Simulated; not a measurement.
## Single-point calculation of Mo4SeS8 (part 1 of 2)

The run: single-point calculation of Mo4SeS8 (slab, 13 atoms in the cell). Method and program: DFT PBE+D3(BJ), scalar-relativistic, plane waves, PAW, PAW set soft_1, spin-polarised.

Figures and captions count atoms from 1; the log counts them from 0 in places.

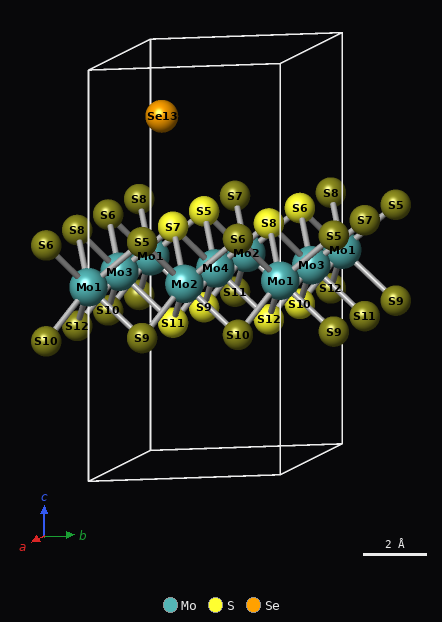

*The structure (ball-and-stick view of the cell of the calculation, with the vacuum cut short, seen slightly off an axis; neighbours outside the cell are drawn fainter; atoms are numbered from 1 in the order of the input). An atom can appear more than once, as a periodic image.*

## The input
```yaml
crystal:
  lattice:
    - [6.3080736968, 0.0, 0.0]
    - [-3.1540368484, 5.4629520704, 0.0]
    - [0.0, 0.0, 20.1349133952]
  atoms:
    - { symbol: Mo, position: [0.0, 0.0, 0.2765076059] }
    - { symbol: Mo, position: [0.0, 0.5, 0.2765076059] }
    - { symbol: Mo, position: [0.5, 0.0, 0.2765076059] }
    - { symbol: Mo, position: [0.5, 0.5, 0.2765076059] }
    - { symbol: S, position: [0.1666666667, 0.3333333333, 0.3543553059] }
    - { symbol: S, position: [0.1666666667, 0.8333333333, 0.3543553059] }
    - { symbol: S, position: [0.6666666667, 0.3333333333, 0.3543553059] }
    - { symbol: S, position: [0.6666666667, 0.8333333333, 0.3543553059] }
    - { symbol: S, position: [0.1666666667, 0.3333333333, 0.1986599059] }
    - { symbol: S, position: [0.1666666667, 0.8333333333, 0.1986599059] }
    - { symbol: S, position: [0.6666666667, 0.3333333333, 0.1986599059] }
    - { symbol: S, position: [0.6666666667, 0.8333333333, 0.1986599059] }
    - { symbol: Se, position: [0.3333333333, 0.1666666667, 0.518746378], spin: 2.0 }
basis:
  ecutwfc: 420
kpoints:
  mp_grid: { grid: [6, 6, 1] }
hamiltonian:
  xc: pbe
  pseudopotentials: { kind: paw, paw: { folder: soft_1 } }
  dispersion: d3bj
scf:
  occupations: { method: gaussian, width: 0.05 }
output:
  forces: true
  eigenvalues: true
  populations: true
  write_density: true
  write_potential: true
  elf: true
  volumetric_format: npy
magnetization:
  spin_polarized: true
efield:
  axis: 3
  dipole_correction: true
  ramp_width: 0.04
```

Hardware: 4 threads of Arm Neoverse N1, 98 GiB of memory available, shared host.

Run as:
```bash
dft run input.yaml --threads 4 --pin off --max-ram 12288MiB --backend cpu --events-out ev --progress --plain --runs-dir out
```

## The program's output
```
Engine: dft, aarch64-unknown-linux-gnu
Pseudopotentials: kind: paw
Pseudopotential: Mo, paw, valence charge 14, recommended cutoff 420 eV (normal), [file]
Pseudopotential: S, paw, valence charge 6, recommended cutoff 420 eV (normal), [file]
Pseudopotential: Se, paw, valence charge 16, recommended cutoff 420 eV (normal), [file]
Functional definition: PBE
  parameter kappa = 0.804
  parameter beta = 0.06672455060314922
  exchange = pbe_x(kappa = kappa, mu = beta*pi^2/3)
  correlation = pbe_c(beta = beta)
Crystal: 13 atoms, lattice volume = 693.863 Å³
Basis set: ecut = 420 eV, 13555 PW (Γ), exchange–correlation on 90×90×270 points (8 copies of the dense FFT grid, shifted against one another)
Bands: 74, of which v1, the nominal top of the filled ones, is band 60 counted from 1 (59 counted from 0)
Symmetry: 6 space group operations
k-points: 7 of 36 (time reversal used)
Non-local potential: Mo, projectors of the file, l = 0: 3, l = 1: 2, l = 2: 2, l = 3: 1
Non-local potential: S, projectors of the file, l = 0: 2, l = 1: 2, l = 2: 1
Non-local potential: Se, projectors of the file, l = 0: 2, l = 1: 2, l = 2: 3, l = 3: 1
PAW form: soft (Blöchl's): semilocal exchange-correlation on the pseudo side does not see the compensation charge
PAW one-centre angular grid: Mo, 590 points (default); XC on 64 Gauss nodes
PAW one-centre angular grid: S, 110 points (default); XC on 64 Gauss nodes
PAW one-centre angular grid: Se, 590 points (default); XC on 64 Gauss nodes
Starting moments: Σ|m| = 2 μB on 1 of 13 sites
Initial wavefunctions: pseudopotential atomic-orbital guess
Functional: x = pbe(κ = 0.804, μ = 0.2195149727645171), c = pbe(β = 0.06672455060314922)
SCF iter   1: F=—  HF=-32527.693086 eV  |F-HF|=—  |Δ(HF+E_count)|=         —  Δρ=2.46e-2 (↑2.45e-2 ↓2.46e-2)  dr2=2.58e1  dr2_m=1.17e-3  M=2.000 μB ∫|m|=2.035 μB  β_m=1.00  ethr=3.10e-3  p=-0.000 e·Å  D=-6.74e-7 V/Å  ΔV_dip=0.00 eV  dr2_dipole=1.01e-3  V_vac-E_F(+/−)=5.68/5.68 eV  ⟨swp⟩=9.1  Hψ=5262  notcnv=0
Mixer restart at iter 1: flushing history
efield: sawtooth ramp at fractional position 0.8387 (placed from the atoms, in the widest stretch of the axis that holds none; the zero of the levels goes with the place), width 0.0400; the density the first Hamiltonian is built on has a dipole p = -0.000 e·Å; the dipole correction subtracts the counter field D = -6.74e-7 V/Å, which shifts the + side's vacuum level by +0.00 eV against the − side's; the planar-averaged density in the ramp window peaks in size at 1.9e-6 e/Å³
preconditioner: auto → LDOS  [metal: Δε(μ)=0.003 eV  Ē_g=8.381 eV  σ=0.050 eV  W_gap=0.03  n_scr=96 (ndim 8)  ℏωp=12.4 eV  f_vac=0.598  D(μ)=18.47/eV (n_scr^D=110)]
spin=Collinear: LDOS preconditioning applied to the charge; magnetization (m = ρ↑ − ρ↓) channel mixes plain (no charge-response kernel on spin).
SCF iter   2: F=—  HF=-32522.709769 eV  |F-HF|=—  |Δ(HF+E_count)|=    4.98e0  Δρ=9.25e-3 (↑9.25e-3 ↓9.24e-3)  dr2=4.87e0  dr2_m=1.61e-4  M=2.000 μB ∫|m|=2.039 μB  β_m=0.30  ethr=3.10e-3  p=0.137 e·Å  D=3.57e-2 V/Å  ΔV_dip=-0.72 eV  dr2_dipole=3.11e-1  V_vac-E_F(+/−)=5.70/6.42 eV  ⟨swp⟩=3.4  Hψ=2351  notcnv=0  defer=78
density mixer auto → msr1: a metal under ldos (density of states about μ 0.45 of a free-electron gas's, 96 screened modes)
SCF iter   3: F=—  HF=-32522.078848 eV  |F-HF|=—  |Δ(HF+E_count)|=   6.31e-1  Δρ=6.49e-3 (↑6.49e-3 ↓6.45e-3)  dr2=1.24e0  dr2_m=8.57e-5  M=2.000 μB ∫|m|=2.040 μB  β_m=0.31  ethr=3.10e-3  p=-0.099 e·Å  D=-2.58e-2 V/Å  ΔV_dip=0.52 eV  dr2_dipole=8.73e-2  V_vac-E_F(+/−)=5.70/5.18 eV  ⟨swp⟩=3.0  Hψ=1755  notcnv=0  defer=86
SCF iter   4: F=—  HF=-32521.929894 eV  |F-HF|=—  |Δ(HF+E_count)|=   1.49e-1  Δρ=3.61e-3 (↑3.61e-3 ↓3.60e-3)  dr2=1.92e-1  dr2_m=1.00e-4  M=2.000 μB ∫|m|=2.040 μB  β_m=0.43  ethr=1.03e-3  p=-0.057 e·Å  D=-1.49e-2 V/Å  ΔV_dip=0.30 eV  dr2_dipole=9.51e-4  V_vac-E_F(+/−)=5.70/5.40 eV  ⟨swp⟩=2.4  Hψ=1459  notcnv=0  defer=86
SCF iter   5: F=—  HF=-32521.926740 eV  |F-HF|=—  |Δ(HF+E_count)|=   3.15e-3  Δρ=1.65e-3 (↑1.58e-3 ↓1.65e-3)  dr2=1.27e-1  dr2_m=3.05e-4  M=2.000 μB ∫|m|=2.041 μB  β_m=0.40  ethr=1.60e-4  p=-0.086 e·Å  D=-2.25e-2 V/Å  ΔV_dip=0.45 eV  dr2_dipole=1.44e-2  V_vac-E_F(+/−)=5.70/5.24 eV  ⟨swp⟩=3.0  Hψ=1655  notcnv=0  defer=86
SCF iter   6: F=—  HF=-32521.918104 eV  |F-HF|=—  |Δ(HF+E_count)|=   8.64e-3  Δρ=6.03e-4 (↑3.90e-4 ↓6.03e-4)  dr2=4.22e-3  dr2_m=4.46e-4  M=2.000 μB ∫|m|=2.041 μB  β_m=0.43  ethr=1.06e-4  p=-0.071 e·Å  D=-1.86e-2 V/Å  ΔV_dip=0.37 eV  dr2_dipole=1.08e-4  V_vac-E_F(+/−)=5.69/5.31 eV  ⟨swp⟩=2.1  Hψ=1377  notcnv=0  defer=86
SCF iter   7: F=—  HF=-32521.920597 eV  |F-HF|=—  |Δ(HF+E_count)|=   2.49e-3  Δρ=6.64e-4 (↑1.59e-4 ↓6.64e-4)  dr2=3.24e-3  dr2_m=8.51e-4  M=2.000 μB ∫|m|=2.042 μB  β_m=0.72  ethr=3.52e-6  p=-0.070 e·Å  D=-1.83e-2 V/Å  ΔV_dip=0.37 eV  dr2_dipole=1.41e-6  V_vac-E_F(+/−)=5.68/5.31 eV  ⟨swp⟩=2.6  Hψ=2057  notcnv=0  defer=82
SCF iter   8: F=—  HF=-32521.922627 eV  |F-HF|=—  |Δ(HF+E_count)|=   2.03e-3  Δρ=8.19e-4 (↑1.28e-4 ↓8.19e-4)  dr2=4.96e-3  dr2_m=1.34e-3  M=2.000 μB ∫|m|=2.042 μB  β_m=0.86  ethr=2.70e-6  p=-0.068 e·Å  D=-1.78e-2 V/Å  ΔV_dip=0.36 eV  dr2_dipole=1.64e-5  V_vac-E_F(+/−)=5.66/5.30 eV  ⟨swp⟩=2.0  Hψ=1442  notcnv=0  defer=82
SCF iter   9: F=—  HF=-32521.924502 eV  |F-HF|=—  |Δ(HF+E_count)|=   1.87e-3  Δρ=8.99e-4 (↑1.56e-4 ↓8.99e-4)  dr2=6.58e-3  dr2_m=1.63e-3  M=2.000 μB ∫|m|=2.042 μB  β_m=0.49  ethr=2.70e-6  p=-0.066 e·Å  D=-1.73e-2 V/Å  ΔV_dip=0.35 eV  dr2_dipole=1.00e-4  V_vac-E_F(+/−)=5.65/5.30 eV  ⟨swp⟩=2.0  Hψ=1425  notcnv=0  defer=82
SCF iter  10: F=—  HF=-32521.928131 eV  |F-HF|=—  |Δ(HF+E_count)|=   3.63e-3  Δρ=9.59e-4 (↑2.36e-4 ↓9.59e-4)  dr2=9.18e-3  dr2_m=1.76e-3  M=2.000 μB ∫|m|=2.041 μB  β_m=0.96  ethr=2.70e-6  p=-0.066 e·Å  D=-1.71e-2 V/Å  ΔV_dip=0.34 eV  dr2_dipole=3.67e-4  V_vac-E_F(+/−)=5.64/5.30 eV  ⟨swp⟩=2.6  Hψ=1783  notcnv=0  defer=78
SCF iter  11: F=—  HF=-32521.924684 eV  |F-HF|=—  |Δ(HF+E_count)|=   3.45e-3  Δρ=9.46e-4 (↑1.64e-4 ↓9.46e-4)  dr2=8.05e-3  dr2_m=1.69e-3  M=2.000 μB ∫|m|=2.041 μB  β_m=0.98  ethr=2.70e-6  p=-0.066 e·Å  D=-1.71e-2 V/Å  ΔV_dip=0.34 eV  dr2_dipole=2.60e-4  V_vac-E_F(+/−)=5.65/5.31 eV  ⟨swp⟩=2.5  Hψ=1663  notcnv=0  defer=78
SCF iter  12: F=—  HF=-32521.924750 eV  |F-HF|=—  |Δ(HF+E_count)|=   6.61e-5  Δρ=9.42e-4 (↑2.13e-4 ↓9.42e-4)  dr2=9.60e-3  dr2_m=1.66e-3  M=2.000 μB ∫|m|=2.041 μB  β_m=0.75  ethr=2.70e-6  p=-0.063 e·Å  D=-1.65e-2 V/Å  ΔV_dip=0.33 eV  dr2_dipole=4.14e-4  V_vac-E_F(+/−)=5.65/5.32 eV  ⟨swp⟩=2.1  Hψ=1284  notcnv=0  defer=78
SCF iter  13: F=—  HF=-32521.927294 eV  |F-HF|=—  |Δ(HF+E_count)|=   2.54e-3  Δρ=9.61e-4 (↑1.66e-4 ↓9.61e-4)  dr2=7.41e-3  dr2_m=1.84e-3  M=2.000 μB ∫|m|=2.041 μB  β_m=1.00  ethr=2.70e-6  p=-0.067 e·Å  D=-1.75e-2 V/Å  ΔV_dip=0.35 eV  dr2_dipole=2.20e-5  V_vac-E_F(+/−)=5.64/5.29 eV  ⟨swp⟩=2.1  Hψ=1480  notcnv=0  defer=78
SCF iter  14: F=—  HF=-32521.928623 eV  |F-HF|=—  |Δ(HF+E_count)|=   1.33e-3  Δρ=9.93e-4 (↑1.77e-4 ↓9.93e-4)  dr2=8.62e-3  dr2_m=1.81e-3  M=2.000 μB ∫|m|=2.041 μB  β_m=0.61  ethr=2.70e-6  p=-0.071 e·Å  D=-1.85e-2 V/Å  ΔV_dip=0.37 eV  dr2_dipole=5.36e-6  V_vac-E_F(+/−)=5.64/5.27 eV  ⟨swp⟩=2.0  Hψ=1461  notcnv=0  defer=78
SCF iter  15: F=—  HF=-32521.930064 eV  |F-HF|=—  |Δ(HF+E_count)|=   1.44e-3  Δρ=8.73e-4 (↑1.34e-4 ↓8.73e-4)  dr2=6.00e-3  dr2_m=1.46e-3  M=2.000 μB ∫|m|=2.041 μB  β_m=0.21  ethr=2.70e-6  p=-0.069 e·Å  D=-1.79e-2 V/Å  ΔV_dip=0.36 eV  dr2_dipole=2.97e-5  V_vac-E_F(+/−)=5.64/5.28 eV  ⟨swp⟩=2.0  Hψ=1428  notcnv=0  defer=78
SCF iter  16: F=—  HF=-32521.929442 eV  |F-HF|=—  |Δ(HF+E_count)|=   6.21e-4  Δρ=1.01e-3 (↑1.58e-4 ↓1.01e-3)  dr2=7.61e-3  dr2_m=1.74e-3  M=2.000 μB ∫|m|=2.041 μB  β_m=0.06  ethr=2.70e-6  p=-0.072 e·Å  D=-1.88e-2 V/Å  ΔV_dip=0.38 eV  dr2_dipole=1.02e-6  V_vac-E_F(+/−)=5.65/5.27 eV  ⟨swp⟩=1.6  Hψ=1272  notcnv=0  defer=78
SCF iter  17: F=—  HF=-32521.931672 eV  |F-HF|=—  |Δ(HF+E_count)|=   2.23e-3  Δρ=8.71e-4 (↑2.33e-4 ↓8.71e-4)  dr2=7.17e-3  dr2_m=1.40e-3  M=2.000 μB ∫|m|=2.042 μB  β_m=0.09  ethr=2.70e-6  p=-0.064 e·Å  D=-1.67e-2 V/Å  ΔV_dip=0.34 eV  dr2_dipole=2.05e-4  V_vac-E_F(+/−)=5.64/5.30 eV  ⟨swp⟩=2.0  Hψ=1490  notcnv=0  defer=78
SCF iter  18: F=—  HF=-32521.935535 eV  |F-HF|=—  |Δ(HF+E_count)|=   3.86e-3  Δρ=3.86e-4 (↑2.21e-4 ↓3.86e-4)  dr2=2.28e-3  dr2_m=2.95e-4  M=2.000 μB ∫|m|=2.042 μB  β_m=0.25  ethr=2.70e-6  p=-0.066 e·Å  D=-1.71e-2 V/Å  ΔV_dip=0.34 eV  dr2_dipole=1.13e-5  V_vac-E_F(+/−)=5.63/5.29 eV  ⟨swp⟩=2.6  Hψ=1889  notcnv=0  defer=78
SCF iter  19: F=—  HF=-32521.932221 eV  |F-HF|=—  |Δ(HF+E_count)|=   3.31e-3  Δρ=1.07e-3 (↑1.79e-4 ↓1.07e-3)  dr2=8.90e-3  dr2_m=1.48e-3  M=2.000 μB ∫|m|=2.045 μB  β_m=0.31  ethr=1.90e-6  p=-0.062 e·Å  D=-1.62e-2 V/Å  ΔV_dip=0.33 eV  dr2_dipole=4.54e-5  V_vac-E_F(+/−)=5.62/5.29 eV  ⟨swp⟩=3.4  Hψ=2315  notcnv=0  defer=78  recentre
SCF iter  20: F=—  HF=-32521.935622 eV  |F-HF|=—  |Δ(HF+E_count)|=   3.40e-3  Δρ=2.88e-4 (↑9.68e-5 ↓2.88e-4)  dr2=8.03e-4  dr2_m=1.89e-4  M=2.000 μB ∫|m|=2.042 μB  β_m=0.43  ethr=1.90e-6  p=-0.065 e·Å  D=-1.68e-2 V/Å  ΔV_dip=0.34 eV  dr2_dipole=1.37e-6  V_vac-E_F(+/−)=5.63/5.29 eV  ⟨swp⟩=3.4  Hψ=2346  notcnv=0  defer=78
SCF iter  21: F=—  HF=-32521.936213 eV  |F-HF|=—  |Δ(HF+E_count)|=   5.91e-4  Δρ=1.79e-4 (↑4.09e-5 ↓1.79e-4)  dr2=3.57e-4  dr2_m=4.06e-5  M=2.000 μB ∫|m|=2.044 μB  β_m=0.38  ethr=6.69e-7  p=-0.063 e·Å  D=-1.63e-2 V/Å  ΔV_dip=0.33 eV  dr2_dipole=6.21e-5  V_vac-E_F(+/−)=5.61/5.28 eV  ⟨swp⟩=3.0  Hψ=2248  notcnv=0  defer=78
SCF iter  22: F=—  HF=-32521.936288 eV  |F-HF|=—  |Δ(HF+E_count)|=   7.53e-5  Δρ=9.97e-5 (↑2.83e-5 ↓9.97e-5)  dr2=1.31e-4  dr2_m=1.14e-5  M=2.000 μB ∫|m|=2.044 μB  β_m=0.37  ethr=2.97e-7  p=-0.061 e·Å  D=-1.58e-2 V/Å  ΔV_dip=0.32 eV  dr2_dipole=3.69e-8  V_vac-E_F(+/−)=5.61/5.29 eV  ⟨swp⟩=2.0  Hψ=1480  notcnv=0  defer=78
SCF iter  23: F=—  HF=-32521.936325 eV  |F-HF|=—  |Δ(HF+E_count)|=   3.62e-5  Δρ=3.55e-5 (↑1.83e-5 ↓3.55e-5)  dr2=3.84e-5  dr2_m=1.15e-6  M=2.000 μB ∫|m|=2.044 μB  β_m=0.32  ethr=1.09e-7  p=-0.061 e·Å  D=-1.58e-2 V/Å  ΔV_dip=0.32 eV  dr2_dipole=6.53e-6  V_vac-E_F(+/−)=5.61/5.29 eV  ⟨swp⟩=2.5  Hψ=1490  notcnv=0  defer=78
SCF iter  24: F=—  HF=-32521.936328 eV  |F-HF|=—  |Δ(HF+E_count)|=   2.98e-6  Δρ=1.07e-5 (↑7.66e-6 ↓1.07e-5)  dr2=6.15e-6  dr2_m=2.87e-7  M=2.000 μB ∫|m|=2.044 μB  β_m=0.43  ethr=3.20e-8  p=-0.060 e·Å  D=-1.56e-2 V/Å  ΔV_dip=0.31 eV  dr2_dipole=3.76e-6  V_vac-E_F(+/−)=5.61/5.29 eV  ⟨swp⟩=2.0  Hψ=1345  notcnv=0  defer=78
SCF iter  25: F=—  HF=-32521.936328 eV  |F-HF|=—  |Δ(HF+E_count)|=   4.21e-8  Δρ=4.98e-6 (↑4.56e-6 ↓4.98e-6)  dr2=9.54e-7  dr2_m=5.86e-8  M=2.000 μB ∫|m|=2.044 μB  β_m=0.45  ethr=5.13e-9  p=-0.059 e·Å  D=-1.53e-2 V/Å  ΔV_dip=0.31 eV  dr2_dipole=2.25e-7  V_vac-E_F(+/−)=5.60/5.29 eV  ⟨swp⟩=2.4  Hψ=1546  notcnv=0  defer=78
SCF iter  26: F=—  HF=-32521.936328 eV  |F-HF|=—  |Δ(HF+E_count)|=   3.92e-7  Δρ=3.23e-6 (↑3.23e-6 ↓2.81e-6)  dr2=6.02e-7  dr2_m=8.45e-9  M=2.000 μB ∫|m|=2.044 μB  β_m=0.43  ethr=7.95e-10  p=-0.058 e·Å  D=-1.52e-2 V/Å  ΔV_dip=0.31 eV  dr2_dipole=1.06e-7  V_vac-E_F(+/−)=5.60/5.29 eV  ⟨swp⟩=2.1  Hψ=1549  notcnv=0  defer=78
SCF iter  27: F=—  HF=-32521.936328 eV  |F-HF|=—  |Δ(HF+E_count)|=   1.57e-7  Δρ=1.62e-6 (↑1.62e-6 ↓1.42e-6)  dr2=1.10e-7  dr2_m=1.08e-9  M=2.000 μB ∫|m|=2.044 μB  β_m=0.55  ethr=5.02e-10  p=-0.058 e·Å  D=-1.52e-2 V/Å  ΔV_dip=0.31 eV  dr2_dipole=2.45e-9  V_vac-E_F(+/−)=5.60/5.29 eV  ⟨swp⟩=2.0  Hψ=1482  notcnv=0  defer=78
SCF iter  28: F=-32521.936328 eV  HF=-32521.936328 eV  |F-HF|=2.45e-8  |Δ(HF+E_count)|=   1.67e-7  Δρ=7.75e-7 (↑7.75e-7 ↓6.86e-7)  dr2=2.91e-8  dr2_m=1.75e-10  M=2.000 μB ∫|m|=2.044 μB  ethr=8.33e-11  p=-0.058 e·Å  D=-1.52e-2 V/Å  ΔV_dip=0.31 eV  dr2_dipole=1.50e-10  V_vac-E_F(+/−)=5.60/5.29 eV  ⟨swp⟩=20.8  Hψ=8563  notcnv=0
SCF 1 converged in 28 iterations: F = -32521.936328 eV  dr2 = 2.91e-8
  greatest PAW one-centre occupation: 1.000 electrons in one spin orbital (limit 2), on the Se atom at site 12 (counted from 0), in its partial waves of l = 2
```

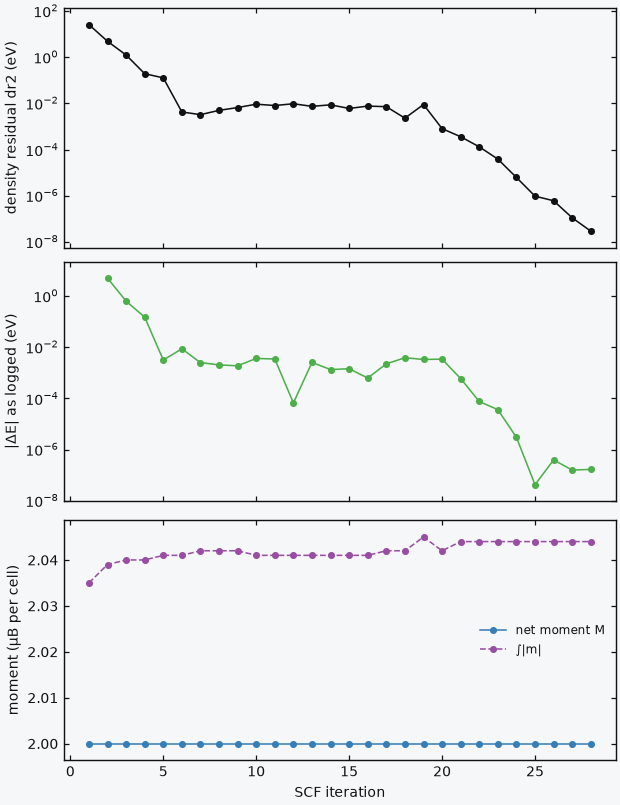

*Convergence of the self-consistent field: density residual dr2, size of the energy change and magnetic moment against the SCF iteration.*

The residual lingers near 7 × 10⁻³ from about step 6 to 17 before it falls again. The net moment stays at 2.0 μB per cell.

The PBE+D3(BJ) single point behind this (13 atoms in its input) took 88 s of wall time on 4 threads of Arm Neoverse N1. The machine was shared with other jobs. The program was a development build.
